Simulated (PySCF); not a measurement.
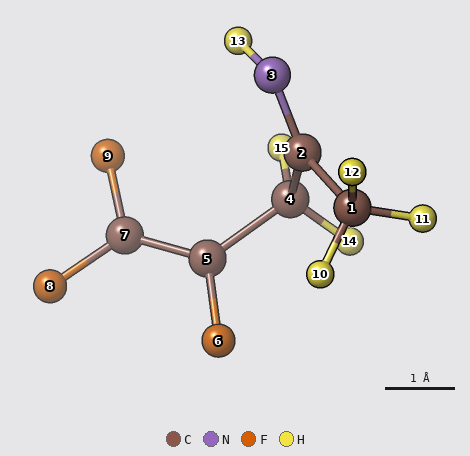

Figure 1. The input geometry (ball-and-stick view, seen at a tilt; atoms are numbered from 1 in the order of the input). Bond lengths as drawn: C–C 1.33 to 1.54 Å, C–F 1.32 to 1.35 Å, C–H 1.09 Å, C–N 1.25 Å and H–N 1.02 Å.

NMR shielding calculation of C$_{5}$H$_{6}$F$_{3}$N

System: C$_{5}$H$_{6}$F$_{3}$N.
Method: GIAO OPBE/pcSseg-1 NMR shielding, non-relativistic, gas phase (PySCF 2.14.0).

The geometry comes from this level: GFN2-xTB. Figures and captions count atoms from 1; the log counts them from 0 in places.

**Log**
```
coarse grid: 13472 points
cycle   1  E = -547.8482545881  dE =  1.202e+00  |g| = 8.733e-01  |ddm| = 3.584e+00
cycle   2  E = -547.4325981622  dE =  4.157e-01  |g| = 1.701e+00  |ddm| = 2.190e+00
cycle   3  E = -547.9728084472  dE = -5.402e-01  |g| = 2.714e-01  |ddm| = 1.665e+00
cycle   4  E = -547.9881424788  dE = -1.533e-02  |g| = 1.154e-01  |ddm| = 3.125e-01
cycle   5  E = -547.9904511132  dE = -2.309e-03  |g| = 5.300e-02  |ddm| = 1.153e-01
cycle   6  E = -547.9910053853  dE = -5.543e-04  |g| = 1.778e-02  |ddm| = 5.172e-02
cycle   7  E = -547.9910661319  dE = -6.075e-05  |g| = 6.958e-03  |ddm| = 2.031e-02
cycle   8  E = -547.9910775294  dE = -1.140e-05  |g| = 1.575e-03  |ddm| = 6.922e-03
cycle   9  E = -547.9910779814  dE = -4.520e-07  |g| = 4.756e-04  |ddm| = 1.606e-03
final grid: 134080 points
cycle  10  E = -548.0499047131  dE = -2.265e-04  |g| = 2.508e-02  |ddm| = 7.207e-02
cycle  11  E = -548.0497481481  dE =  1.566e-04  |g| = 4.038e-02  |ddm| = 4.246e-02
cycle  12  E = -548.0499863663  dE = -2.382e-04  |g| = 5.406e-03  |ddm| = 2.869e-02
cycle  13  E = -548.0499927416  dE = -6.375e-06  |g| = 1.073e-03  |ddm| = 4.697e-03
cycle  14  E = -548.0499929192  dE = -1.777e-07  |g| = 6.048e-04  |ddm| = 1.394e-03
cycle  15  E = -548.0499930128  dE = -9.359e-08  |g| = 1.520e-04  |ddm| = 6.699e-04
cycle  16  E = -548.0499930169  dE = -4.099e-09  |g| = 6.407e-05  |ddm| = 1.708e-04
cycle  17  E = -548.0499930177  dE = -7.549e-10  |g| = 2.625e-05  |ddm| = 6.638e-05
```

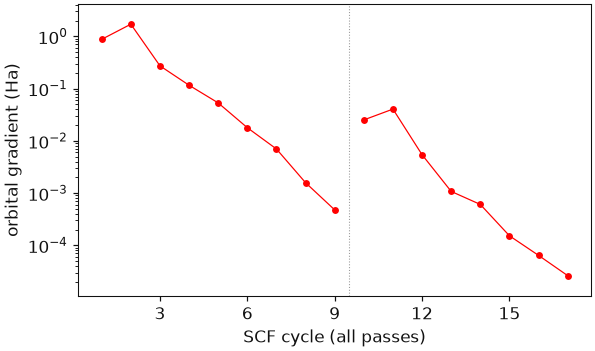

Figure 2. Convergence of the self-consistent field: orbital gradient against the SCF cycle. The dotted line marks the change from a coarse to the final integration grid. The first 9 cycles use a coarse grid, the final grid takes over at cycle 10, and the field converges after 17 cycles in all.

```
converged SCF energy = -548.0499930177

GIAO shielding tensors (ppm)
atom      isotropic    diamagn.    paramagn.     s11        s22        s33       span
  0 C      158.086     249.420     -91.334    140.362    145.431    188.466     48.104
  1 C       20.373     255.412    -235.038    -78.230     12.167    127.183    205.413
  2 N      -62.783     321.801    -384.584   -331.815    -53.007    196.472    528.287
  3 C      143.827     251.659    -107.831    129.738    138.752    162.992     33.254
  4 C       57.132     253.498    -196.366     22.288     65.475     83.631     61.343
  5 F      340.232     472.976    -132.744    277.435    352.155    391.106    113.671
  6 C       27.179     252.246    -225.067    -22.004     46.360     57.181     79.185
  7 F      262.134     469.024    -206.890    235.988    269.041    281.372     45.384
  8 F      281.319     475.282    -193.963    240.729    289.932    313.295     72.565
  9 H       29.124      30.005      -0.881     25.145     30.355     31.872      6.727
 10 H       29.555      28.770       0.784     26.532     28.251     33.881      7.350
 11 H       29.552      28.760       0.792     26.333     27.277     35.046      8.713
 12 H       21.253      34.832     -13.578     12.519     24.227     27.014     14.494
 13 H       28.472      30.937      -2.465     25.999     27.934     31.482      5.483
 14 H       28.838      32.460      -3.623     26.059     28.373     32.081      6.022
```

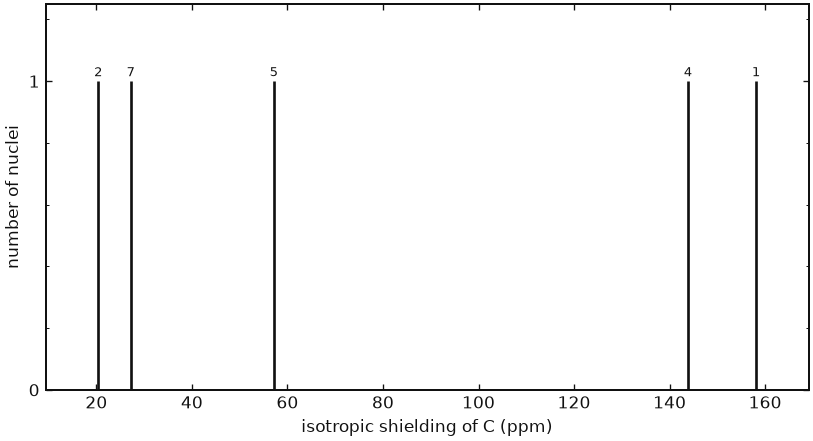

Figure 3. Isotropic shieldings of the carbon nuclei in this fixed geometry, labelled by atom number; shielding grows to the right, so chemical shift grows to the left. The least shielded is C2 (20.4 ppm), the most shielded C1 (158.1 ppm).

This output came from the following input.

**The input**
```
{"job": {"kind": "nmr", "xc": "OPBE", "basis": "pcSseg-1", "pop": true}, "charge": 0, "multiplicity": 1}
C     -1.998170     0.439696    -0.377254
C     -0.935484    -0.027013     0.558214
N     -0.953830     0.331320     1.756336
C      0.145097    -0.917072    -0.074062
C      1.192902    -0.048373    -0.682701
F      0.897097     0.469881    -1.891117
C      2.342221     0.290953    -0.109908
F      3.270907     1.084975    -0.620285
F      2.715026    -0.173945     1.080152
H     -1.549113     0.931629    -1.238289
H     -2.573816    -0.410867    -0.739375
H     -2.660671     1.130146     0.134702
H     -0.199209    -0.007165     2.347911
H     -0.298157    -1.536109    -0.855035
H      0.600786    -1.550066     0.688798
```

The first line tells a small driver script what to run in PySCF; the rest is the geometry in Å.

Run as:
```bash
OMP_NUM_THREADS=1 python <driver script> task.json out
```

**Results in brief**

| quantity | value |
| --- | --- |
| outcome | converged |
| total energy | −548.049993 hartree |
| HOMO | −5.61 eV |
| LUMO | −1.26 eV |
| dipole moment | 1.94 D |
| isotropic shielding, C | 20.4 to 158.1 ppm |
| isotropic shielding, N | −62.8 ppm |
| isotropic shielding, F | 262.1 to 340.2 ppm |
| isotropic shielding, H | 21.3 to 29.6 ppm |
| hardware | 1 CPU thread, shared host |
| wall time | 34 s |
| peak memory | 0.7 GiB |

**Remarks**

Settings chosen away from the usual ones: OPBE/pcSseg-1.

Hardware: one thread of Arm Neoverse V2. The machine was shared with other jobs.
